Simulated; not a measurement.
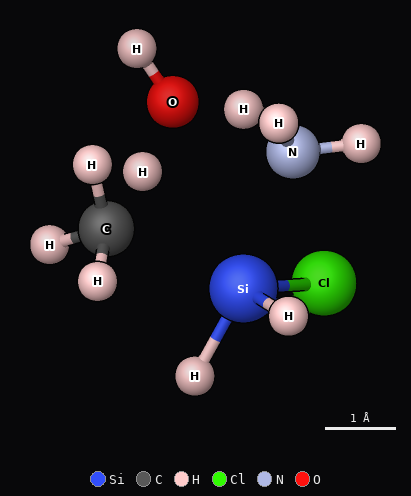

Fig. 1: The starting structure (ball-and-stick view, seen at a tilt). Bond lengths as drawn: Cl–Si 2.05 Å, C–H 1.09 Å, H–N 1.01 Å, H–O 0.96 Å and H–Si 1.46 to 1.49 Å.

Molecular dynamics, with input and output: CH$_{10}$ClNOSi (part 1 of 5)

CH$_{10}$ClNOSi, computed with UKS PBE/STO-3G.

It belongs to a series of runs on one base structure; here: dynamics from the start.

The input:
```yaml
crystal:
  periodic: [false, false, false]
  atoms:
    - { symbol: Si, position_ang: [-1.1191, 0.3372, -0.7319] }
    - { symbol: C, position_ang: [0.0675, -1.4357, -0.3147] }
    - { symbol: H, position_ang: [-0.9298, 0.8363, -2.0921] }
    - { symbol: H, position_ang: [-2.2837, -0.578, -0.9073] }
    - { symbol: Cl, position_ang: [-2.0748, 1.5642, 0.6022] }
    - { symbol: H, position_ang: [0.7825, 0.8791, 1.0177] }
    - { symbol: "N", position_ang: [0.6375, 1.4091, -0.2023] }
    - { symbol: H, position_ang: [0.1843, -0.7163, 0.8804] }
    - { symbol: O, position_ang: [0.6412, -0.0609, 1.8748] }
    - { symbol: H, position_ang: [-0.1719, -1.7457, -1.3334] }
    - { symbol: H, position_ang: [-0.3519, -2.2467, 0.2837] }
    - { symbol: H, position_ang: [1.1591, -1.4722, -0.3156] }
    - { symbol: H, position_ang: [0.4889, 2.404, -0.1069] }
    - { symbol: H, position_ang: [1.4711, 1.25, -0.753] }
    - { symbol: H, position_ang: [1.4989, -0.4245, 2.0983] }
magnetization:
  spin_polarized: true
basis:
  gaussian: { orbitals: STO-3G }
hamiltonian:
  xc: pbe
md:
  timestep: 0.5
  n_steps: 150
  ensemble: nve
  temperature: 100.0
  initial_velocities: maxwell_boltzmann
  seed: 24173
```

Machine: 1 thread of an x86-64 CPU, shared host.

Launch command:
```bash
dft run input.yaml --threads 1 --pin off --max-ram 2048MiB --backend cpu --events-out ev --progress --plain --runs-dir out
```

Output:
```
Engine: dft, x86_64-unknown-linux-gnu
Functional definition: PBE
  parameter kappa = 0.804
  parameter beta = 0.06672455060314922
  exchange = pbe_x(kappa = kappa, mu = beta*pi^2/3)
  correlation = pbe_c(beta = beta)
605 factors; integrals over basis functions are off by at most 1.2e-5 eV
mean field evaluation 1: about -24827.5253 eV, gradient 2.1e1 eV
mean field evaluation 2: about -24825.5784 eV, gradient 2.7e1 eV
mean field evaluation 4: about -24830.6138 eV, gradient 1.5e0 eV
mean field evaluation 8: about -24830.5309 eV, gradient 6.0e-2 eV
mean field -24830.53093676 eV, -912.5051811877 hartree, gradient 2.0e-5 eV, S^2 0.000000; 0 other end points of the search recorded, 0 dependent functions left out
the calculation of the forces begins
reference -24830.53096350 eV, -912.5051821703 hartree; 31, 31 occupied and 12, 12 virtual orbitals, 605 factors
md step     0: t =     0.00 fs  T =   100.0 K  F+E_penalty+E_count = -24830.53093676 eV  E_kin = 0.168038 eV  conserved = -24830.36289877 eV  (25 SCF iters)
these checks for a lower state are left out or cut short: starts, cluster_reference, orbital_swaps, neighbouring_geometries, increment
605 factors; integrals over basis functions are off by at most 1.2e-5 eV
mean field evaluation 16: about -24830.6804 eV, gradient 3.5e-1 eV
mean field -24830.58438777 eV, -912.5071454759 hartree, gradient 1.0e-5 eV, S^2 0.000000; 0 other end points of the search recorded, 0 dependent functions left out
the calculation of the forces begins
reference -24830.58441448 eV, -912.5071464575 hartree; 31, 31 occupied and 12, 12 virtual orbitals, 605 factors
md step     1: t =     0.50 fs  T =   131.2 K  F+E_penalty+E_count = -24830.58438777 eV  E_kin = 0.220385 eV  conserved = -24830.36400241 eV  (23 SCF iters)
[... from here on the SCF iterations and repeated set-up lines of each step are left out, up to the last step ...]
md step     2: t =     1.00 fs  T =   218.6 K  F+E_penalty+E_count = -24830.73457545 eV  E_kin = 0.367265 eV  conserved = -24830.36731039 eV  (28 SCF iters)
md step     3: t =     1.50 fs  T =   333.2 K  F+E_penalty+E_count = -24830.93056093 eV  E_kin = 0.559867 eV  conserved = -24830.37069386 eV  (27 SCF iters)
md step     4: t =     2.00 fs  T =   443.6 K  F+E_penalty+E_count = -24831.11834844 eV  E_kin = 0.745397 eV  conserved = -24830.37295138 eV  (27 SCF iters)
md step     5: t =     2.50 fs  T =   527.4 K  F+E_penalty+E_count = -24831.26054531 eV  E_kin = 0.886239 eV  conserved = -24830.37430679 eV  (27 SCF iters)
md step     6: t =     3.00 fs  T =   571.5 K  F+E_penalty+E_count = -24831.33576855 eV  E_kin = 0.960284 eV  conserved = -24830.37548433 eV  (27 SCF iters)
md step     7: t =     3.50 fs  T =   567.7 K  F+E_penalty+E_count = -24831.33033872 eV  E_kin = 0.953910 eV  conserved = -24830.37642841 eV  (27 SCF iters)
md step     8: t =     4.00 fs  T =   515.0 K  F+E_penalty+E_count = -24831.24082196 eV  E_kin = 0.865386 eV  conserved = -24830.37543629 eV  (27 SCF iters)
md step     9: t =     4.50 fs  T =   433.0 K  F+E_penalty+E_count = -24831.09793165 eV  E_kin = 0.727536 eV  conserved = -24830.37039538 eV  (26 SCF iters)
md step    10: t =     5.00 fs  T =   372.9 K  F+E_penalty+E_count = -24830.99004066 eV  E_kin = 0.626664 eV  conserved = -24830.36337618 eV  (26 SCF iters)
md step    11: t =     5.50 fs  T =   394.1 K  F+E_penalty+E_count = -24831.02430840 eV  E_kin = 0.662160 eV  conserved = -24830.36214856 eV  (26 SCF iters)
md step    12: t =     6.00 fs  T =   504.7 K  F+E_penalty+E_count = -24831.21803015 eV  E_kin = 0.848085 eV  conserved = -24830.36994529 eV  (26 SCF iters)
md step    13: t =     6.50 fs  T =   641.8 K  F+E_penalty+E_count = -24831.45778960 eV  E_kin = 1.078472 eV  conserved = -24830.37931734 eV  (26 SCF iters)
md step    14: t =     7.00 fs  T =   725.4 K  F+E_penalty+E_count = -24831.60178457 eV  E_kin = 1.218964 eV  conserved = -24830.38282025 eV  (26 SCF iters)
md step    15: t =     7.50 fs  T =   720.1 K  F+E_penalty+E_count = -24831.59001873 eV  E_kin = 1.210115 eV  conserved = -24830.37990422 eV  (26 SCF iters)
md step    16: t =     8.00 fs  T =   646.8 K  F+E_penalty+E_count = -24831.46064898 eV  E_kin = 1.086948 eV  conserved = -24830.37370067 eV  (26 SCF iters)
md step    17: t =     8.50 fs  T =   558.3 K  F+E_penalty+E_count = -24831.30590070 eV  E_kin = 0.938176 eV  conserved = -24830.36772518 eV  (26 SCF iters)
md step    18: t =     9.00 fs  T =   507.3 K  F+E_penalty+E_count = -24831.21705999 eV  E_kin = 0.852418 eV  conserved = -24830.36464186 eV  (26 SCF iters)
md step    19: t =     9.50 fs  T =   521.8 K  F+E_penalty+E_count = -24831.24212098 eV  E_kin = 0.876894 eV  conserved = -24830.36522679 eV  (25 SCF iters)
md step    20: t =    10.00 fs  T =   597.7 K  F+E_penalty+E_count = -24831.37247247 eV  E_kin = 1.004288 eV  conserved = -24830.36818428 eV  (27 SCF iters)
md step    21: t =    10.50 fs  T =   707.8 K  F+E_penalty+E_count = -24831.56092063 eV  E_kin = 1.189369 eV  conserved = -24830.37155169 eV  (27 SCF iters)
md step    22: t =    11.00 fs  T =   819.6 K  F+E_penalty+E_count = -24831.75132208 eV  E_kin = 1.377226 eV  conserved = -24830.37409575 eV  (27 SCF iters)
md step    23: t =    11.50 fs  T =   906.6 K  F+E_penalty+E_count = -24831.89898129 eV  E_kin = 1.523378 eV  conserved = -24830.37560371 eV  (26 SCF iters)
md step    24: t =    12.00 fs  T =   951.9 K  F+E_penalty+E_count = -24831.97602710 eV  E_kin = 1.599569 eV  conserved = -24830.37645765 eV  (26 SCF iters)
md step    25: t =    12.50 fs  T =   946.8 K  F+E_penalty+E_count = -24831.96772334 eV  E_kin = 1.590915 eV  conserved = -24830.37680821 eV  (26 SCF iters)
md step    26: t =    13.00 fs  T =   890.4 K  F+E_penalty+E_count = -24831.87192220 eV  E_kin = 1.496191 eV  conserved = -24830.37573130 eV  (26 SCF iters)
md step    27: t =    13.50 fs  T =   798.2 K  F+E_penalty+E_count = -24831.71279046 eV  E_kin = 1.341223 eV  conserved = -24830.37156787 eV  (27 SCF iters)
md step    28: t =    14.00 fs  T =   711.9 K  F+E_penalty+E_count = -24831.56111198 eV  E_kin = 1.196310 eV  conserved = -24830.36480203 eV  (26 SCF iters)
md step    29: t =    14.50 fs  T =   689.9 K  F+E_penalty+E_count = -24831.52010149 eV  E_kin = 1.159335 eV  conserved = -24830.36076656 eV  (26 SCF iters)
md step    30: t =    15.00 fs  T =   763.3 K  F+E_penalty+E_count = -24831.64727572 eV  E_kin = 1.282590 eV  conserved = -24830.36468603 eV  (26 SCF iters)
md step    31: t =    15.50 fs  T =   899.1 K  F+E_penalty+E_count = -24831.88465551 eV  E_kin = 1.510906 eV  conserved = -24830.37374969 eV  (26 SCF iters)
md step    32: t =    16.00 fs  T =  1021.9 K  F+E_penalty+E_count = -24832.09805308 eV  E_kin = 1.717233 eV  conserved = -24830.38082028 eV  (26 SCF iters)
md step    33: t =    16.50 fs  T =  1069.5 K  F+E_penalty+E_count = -24832.17937420 eV  E_kin = 1.797176 eV  conserved = -24830.38219783 eV  (26 SCF iters)
md step    34: t =    17.00 fs  T =  1028.4 K  F+E_penalty+E_count = -24832.10633218 eV  E_kin = 1.728067 eV  conserved = -24830.37826563 eV  (26 SCF iters)
md step    35: t =    17.50 fs  T =   932.5 K  F+E_penalty+E_count = -24831.93902964 eV  E_kin = 1.566886 eV  conserved = -24830.37214381 eV  (26 SCF iters)
md step    36: t =    18.00 fs  T =   834.9 K  F+E_penalty+E_count = -24831.77130662 eV  E_kin = 1.402956 eV  conserved = -24830.36835105 eV  (26 SCF iters)
md step    37: t =    18.50 fs  T =   770.9 K  F+E_penalty+E_count = -24831.66401039 eV  E_kin = 1.295409 eV  conserved = -24830.36860116 eV  (26 SCF iters)
md step    38: t =    19.00 fs  T =   743.2 K  F+E_penalty+E_count = -24831.61907950 eV  E_kin = 1.248912 eV  conserved = -24830.37016719 eV  (26 SCF iters)
md step    39: t =    19.50 fs  T =   740.3 K  F+E_penalty+E_count = -24831.61460920 eV  E_kin = 1.244045 eV  conserved = -24830.37056431 eV  (25 SCF iters)
md step    40: t =    20.00 fs  T =   755.7 K  F+E_penalty+E_count = -24831.64024388 eV  E_kin = 1.269812 eV  conserved = -24830.37043219 eV  (26 SCF iters)
md step    41: t =    20.50 fs  T =   785.7 K  F+E_penalty+E_count = -24831.69171278 eV  E_kin = 1.320331 eV  conserved = -24830.37138134 eV  (26 SCF iters)
md step    42: t =    21.00 fs  T =   819.2 K  F+E_penalty+E_count = -24831.75015948 eV  E_kin = 1.376535 eV  conserved = -24830.37362430 eV  (26 SCF iters)
md step    43: t =    21.50 fs  T =   835.6 K  F+E_penalty+E_count = -24831.77984275 eV  E_kin = 1.404066 eV  conserved = -24830.37577659 eV  (26 SCF iters)
md step    44: t =    22.00 fs  T =   817.0 K  F+E_penalty+E_count = -24831.74871427 eV  E_kin = 1.372816 eV  conserved = -24830.37589812 eV  (26 SCF iters)
md step    45: t =    22.50 fs  T =   764.1 K  F+E_penalty+E_count = -24831.65685305 eV  E_kin = 1.283978 eV  conserved = -24830.37287500 eV  (26 SCF iters)
md step    46: t =    23.00 fs  T =   704.0 K  F+E_penalty+E_count = -24831.55098281 eV  E_kin = 1.182938 eV  conserved = -24830.36804434 eV  (26 SCF iters)
md step    47: t =    23.50 fs  T =   676.5 K  F+E_penalty+E_count = -24831.50211984 eV  E_kin = 1.136775 eV  conserved = -24830.36534494 eV  (26 SCF iters)
md step    48: t =    24.00 fs  T =   702.8 K  F+E_penalty+E_count = -24831.54852688 eV  E_kin = 1.180960 eV  conserved = -24830.36756657 eV  (26 SCF iters)
md step    49: t =    24.50 fs  T =   764.2 K  F+E_penalty+E_count = -24831.65709487 eV  E_kin = 1.284213 eV  conserved = -24830.37288226 eV  (26 SCF iters)
md step    50: t =    25.00 fs  T =   816.1 K  F+E_penalty+E_count = -24831.74871837 eV  E_kin = 1.371411 eV  conserved = -24830.37730768 eV  (26 SCF iters)
md step    51: t =    25.50 fs  T =   820.3 K  F+E_penalty+E_count = -24831.75666552 eV  E_kin = 1.378342 eV  conserved = -24830.37832325 eV  (26 SCF iters)
md step    52: t =    26.00 fs  T =   769.0 K  F+E_penalty+E_count = -24831.66733827 eV  E_kin = 1.292202 eV  conserved = -24830.37513639 eV  (26 SCF iters)
md step    53: t =    26.50 fs  T =   692.5 K  F+E_penalty+E_count = -24831.53266140 eV  E_kin = 1.163710 eV  conserved = -24830.36895177 eV  (26 SCF iters)
md step    54: t =    27.00 fs  T =   644.9 K  F+E_penalty+E_count = -24831.44782696 eV  E_kin = 1.083705 eV  conserved = -24830.36412240 eV  (26 SCF iters)
md step    55: t =    27.50 fs  T =   666.9 K  F+E_penalty+E_count = -24831.48543642 eV  E_kin = 1.120573 eV  conserved = -24830.36486299 eV  (26 SCF iters)
md step    56: t =    28.00 fs  T =   753.8 K  F+E_penalty+E_count = -24831.63635811 eV  E_kin = 1.266706 eV  conserved = -24830.36965220 eV  (26 SCF iters)
md step    57: t =    28.50 fs  T =   866.2 K  F+E_penalty+E_count = -24831.82941496 eV  E_kin = 1.455617 eV  conserved = -24830.37379752 eV  (26 SCF iters)
md step    58: t =    29.00 fs  T =   964.9 K  F+E_penalty+E_count = -24831.99697302 eV  E_kin = 1.621318 eV  conserved = -24830.37565544 eV  (27 SCF iters)
md step    59: t =    29.50 fs  T =  1027.7 K  F+E_penalty+E_count = -24832.10336342 eV  E_kin = 1.726852 eV  conserved = -24830.37651179 eV  (25 SCF iters)
md step    60: t =    30.00 fs  T =  1044.1 K  F+E_penalty+E_count = -24832.13159545 eV  E_kin = 1.754447 eV  conserved = -24830.37714802 eV  (26 SCF iters)
md step    61: t =    30.50 fs  T =  1009.8 K  F+E_penalty+E_count = -24832.07351966 eV  E_kin = 1.696918 eV  conserved = -24830.37660170 eV  (26 SCF iters)
md step    62: t =    31.00 fs  T =   933.6 K  F+E_penalty+E_count = -24831.94240955 eV  E_kin = 1.568824 eV  conserved = -24830.37358588 eV  (26 SCF iters)
md step    63: t =    31.50 fs  T =   845.3 K  F+E_penalty+E_count = -24831.78895623 eV  E_kin = 1.420419 eV  conserved = -24830.36853710 eV  (26 SCF iters)
md step    64: t =    32.00 fs  T =   790.4 K  F+E_penalty+E_count = -24831.69222759 eV  E_kin = 1.328143 eV  conserved = -24830.36408441 eV  (26 SCF iters)
md step    65: t =    32.50 fs  T =   807.2 K  F+E_penalty+E_count = -24831.71966678 eV  E_kin = 1.356390 eV  conserved = -24830.36327683 eV  (26 SCF iters)
md step    66: t =    33.00 fs  T =   901.4 K  F+E_penalty+E_count = -24831.88189129 eV  E_kin = 1.514725 eV  conserved = -24830.36716646 eV  (26 SCF iters)
md step    67: t =    33.50 fs  T =  1037.8 K  F+E_penalty+E_count = -24832.11771693 eV  E_kin = 1.743898 eV  conserved = -24830.37381884 eV  (26 SCF iters)
md step    68: t =    34.00 fs  T =  1156.6 K  F+E_penalty+E_count = -24832.32340575 eV  E_kin = 1.943513 eV  conserved = -24830.37989308 eV  (26 SCF iters)
md step    69: t =    34.50 fs  T =  1203.0 K  F+E_penalty+E_count = -24832.40424928 eV  E_kin = 2.021572 eV  conserved = -24830.38267680 eV  (26 SCF iters)
md step    70: t =    35.00 fs  T =  1153.9 K  F+E_penalty+E_count = -24832.31922788 eV  E_kin = 1.939029 eV  conserved = -24830.38019916 eV  (26 SCF iters)
md step    71: t =    35.50 fs  T =  1034.9 K  F+E_penalty+E_count = -24832.11115689 eV  E_kin = 1.738954 eV  conserved = -24830.37220244 eV  (26 SCF iters)
md step    72: t =    36.00 fs  T =   916.2 K  F+E_penalty+E_count = -24831.90323326 eV  E_kin = 1.539484 eV  conserved = -24830.36374927 eV  (26 SCF iters)
md step    73: t =    36.50 fs  T =   867.0 K  F+E_penalty+E_count = -24831.81967988 eV  E_kin = 1.456882 eV  conserved = -24830.36279820 eV  (26 SCF iters)
md step    74: t =    37.00 fs  T =   896.9 K  F+E_penalty+E_count = -24831.87621536 eV  E_kin = 1.507146 eV  conserved = -24830.36906898 eV  (26 SCF iters)
md step    75: t =    37.50 fs  T =   957.2 K  F+E_penalty+E_count = -24831.98313144 eV  E_kin = 1.608490 eV  conserved = -24830.37464137 eV  (26 SCF iters)
md step    76: t =    38.00 fs  T =   998.0 K  F+E_penalty+E_count = -24832.05256329 eV  E_kin = 1.676978 eV  conserved = -24830.37558488 eV  (26 SCF iters)
md step    77: t =    38.50 fs  T =  1003.5 K  F+E_penalty+E_count = -24832.06003859 eV  E_kin = 1.686189 eV  conserved = -24830.37384996 eV  (26 SCF iters)
md step    78: t =    39.00 fs  T =   982.8 K  F+E_penalty+E_count = -24832.02363393 eV  E_kin = 1.651467 eV  conserved = -24830.37216720 eV  (26 SCF iters)
md step    79: t =    39.50 fs  T =   948.9 K  F+E_penalty+E_count = -24831.96585738 eV  E_kin = 1.594531 eV  conserved = -24830.37132641 eV  (25 SCF iters)
md step    80: t =    40.00 fs  T =   910.3 K  F+E_penalty+E_count = -24831.90032199 eV  E_kin = 1.529688 eV  conserved = -24830.37063413 eV  (26 SCF iters)
md step    81: t =    40.50 fs  T =   874.9 K  F+E_penalty+E_count = -24831.83962562 eV  E_kin = 1.470129 eV  conserved = -24830.36949699 eV  (27 SCF iters)
md step    82: t =    41.00 fs  T =   853.3 K  F+E_penalty+E_count = -24831.80237016 eV  E_kin = 1.433865 eV  conserved = -24830.36850495 eV  (27 SCF iters)
md step    83: t =    41.50 fs  T =   854.2 K  F+E_penalty+E_count = -24831.80425207 eV  E_kin = 1.435351 eV  conserved = -24830.36890080 eV  (27 SCF iters)
md step    84: t =    42.00 fs  T =   874.8 K  F+E_penalty+E_count = -24831.84093571 eV  E_kin = 1.470027 eV  conserved = -24830.37090852 eV  (27 SCF iters)
md step    85: t =    42.50 fs  T =   900.0 K  F+E_penalty+E_count = -24831.88546693 eV  E_kin = 1.512297 eV  conserved = -24830.37317009 eV  (26 SCF iters)
md step    86: t =    43.00 fs  T =   912.4 K  F+E_penalty+E_count = -24831.90746770 eV  E_kin = 1.533216 eV  conserved = -24830.37425218 eV  (26 SCF iters)
md step    87: t =    43.50 fs  T =   904.0 K  F+E_penalty+E_count = -24831.89333957 eV  E_kin = 1.519064 eV  conserved = -24830.37427579 eV  (26 SCF iters)
md step    88: t =    44.00 fs  T =   875.6 K  F+E_penalty+E_count = -24831.84552318 eV  E_kin = 1.471266 eV  conserved = -24830.37425739 eV  (26 SCF iters)
md step    89: t =    44.50 fs  T =   831.4 K  F+E_penalty+E_count = -24831.77061488 eV  E_kin = 1.397088 eV  conserved = -24830.37352684 eV  (26 SCF iters)
md step    90: t =    45.00 fs  T =   784.7 K  F+E_penalty+E_count = -24831.68879656 eV  E_kin = 1.318623 eV  conserved = -24830.37017336 eV  (26 SCF iters)
md step    91: t =    45.50 fs  T =   766.3 K  F+E_penalty+E_count = -24831.65396608 eV  E_kin = 1.287676 eV  conserved = -24830.36628968 eV  (26 SCF iters)
md step    92: t =    46.00 fs  T =   804.6 K  F+E_penalty+E_count = -24831.71939840 eV  E_kin = 1.352014 eV  conserved = -24830.36738470 eV  (26 SCF iters)
md step    93: t =    46.50 fs  T =   887.9 K  F+E_penalty+E_count = -24831.86499451 eV  E_kin = 1.491959 eV  conserved = -24830.37303554 eV  (26 SCF iters)
md step    94: t =    47.00 fs  T =   968.1 K  F+E_penalty+E_count = -24832.00388754 eV  E_kin = 1.626720 eV  conserved = -24830.37716714 eV  (27 SCF iters)
md step    95: t =    47.50 fs  T =  1004.9 K  F+E_penalty+E_count = -24832.06567544 eV  E_kin = 1.688574 eV  conserved = -24830.37710193 eV  (26 SCF iters)
md step    96: t =    48.00 fs  T =   990.8 K  F+E_penalty+E_count = -24832.03971006 eV  E_kin = 1.664974 eV  conserved = -24830.37473595 eV  (26 SCF iters)
md step    97: t =    48.50 fs  T =   941.0 K  F+E_penalty+E_count = -24831.95352878 eV  E_kin = 1.581240 eV  conserved = -24830.37228847 eV  (27 SCF iters)
md step    98: t =    49.00 fs  T =   875.3 K  F+E_penalty+E_count = -24831.84110031 eV  E_kin = 1.470805 eV  conserved = -24830.37029576 eV  (27 SCF iters)
md step    99: t =    49.50 fs  T =   811.7 K  F+E_penalty+E_count = -24831.73242298 eV  E_kin = 1.364027 eV  conserved = -24830.36839647 eV  (27 SCF iters)
md step   100: t =    50.00 fs  T =   767.4 K  F+E_penalty+E_count = -24831.65625154 eV  E_kin = 1.289583 eV  conserved = -24830.36666868 eV  (26 SCF iters)
md step   101: t =    50.50 fs  T =   757.0 K  F+E_penalty+E_count = -24831.63796507 eV  E_kin = 1.272104 eV  conserved = -24830.36586098 eV  (26 SCF iters)
```

Run time: the PBE/STO-3G dynamics run behind this (15 atoms in its input) needed 8.8 min on one thread (processor not recorded). The program was a development build.
